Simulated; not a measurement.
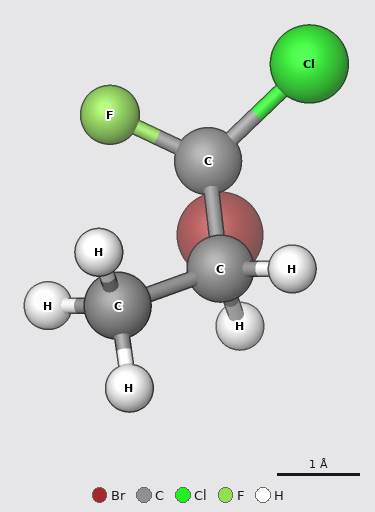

This is the input geometry for a constrained relaxation of C₃H₅BrClF. Style: ball-and-stick. Shown from a free direction.

The reaction that was planned forms Br1–H8 and breaks Br1–C2, C5–H8 (atoms numbered from 1 in input order).

These are results of RKS PBE0-D4/def2-SVP, not measurements.

The input:
```yaml
crystal:
  periodic: [false, false, false]
  atoms:
    - {symbol: Br, position_ang: [0.399500, -2.481500, -0.937400]}
    - {symbol: C, position_ang: [-0.099800, -0.273600, -1.169900]}
    - {symbol: Cl, position_ang: [0.566500, 0.304500, -2.652600]}
    - {symbol: F, position_ang: [-1.424300, -0.247800, -1.210300]}
    - {symbol: C, position_ang: [0.555000, 0.153600, 0.122400]}
    - {symbol: C, position_ang: [-0.422900, 0.611200, 1.180000]}
    - {symbol: H, position_ang: [1.359200, 0.859500, -0.051500]}
    - {symbol: H, position_ang: [1.056600, -1.110000, 0.369600]}
    - {symbol: H, position_ang: [0.106100, 0.761200, 2.115700]}
    - {symbol: H, position_ang: [-1.200600, -0.130100, 1.337500]}
    - {symbol: H, position_ang: [-0.895200, 1.552900, 0.896500]}
basis:
  gaussian: {orbitals: def2-SVP}
hamiltonian: {xc: pbe0, dispersion: d4}
relax: {f_tol: 0.08, max_steps: 120, escape_saddle: false, constraints: [{distance: [0, 7]}, {distance: [0, 1]}, {distance: [4, 7]}]}
```

> Where does the constrained relaxation end?

H10 moves most after the best rigid fit: 0.074 Å. By element the largest moves are H 0.074 Å, Cl 0.061 Å, F 0.046 Å, Br 0.030 Å, C 0.013 Å. Some distances before and after: C2–F4 1.325 → 1.311 Å, C5–H7 1.084 → 1.098 Å, C6–H10 1.086 → 1.100 Å, C2–Cl3 1.725 → 1.732 Å. The optimiser took 5 steps.

The structure at the end:

```xyz
11

Br    0.3827   -2.4942   -0.9590
C    -0.1009   -0.2806   -1.1701
Cl    0.6190    0.2749   -2.6439
F    -1.4086   -0.2102   -1.2317
C     0.5427    0.1582    0.1233
C    -0.4259    0.6105    1.1905
H     1.3570    0.8670   -0.0770
H     1.0432   -1.1123    0.3352
H     0.1251    0.8074    2.1208
H    -1.1830   -0.1581    1.4036
H    -0.9512    1.5373    0.9082
```

The end point in the same view:

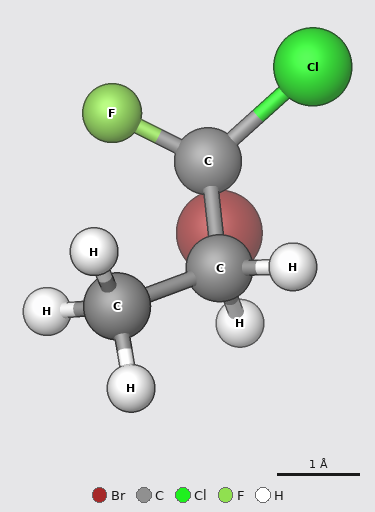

The PBE0-D4/def2-SVP run behind this (11 atoms in its input) took 40 s of wall time on one NVIDIA H100 GPU, with 2 threads (processor not recorded). The GPU was shared, and the program was a development build.
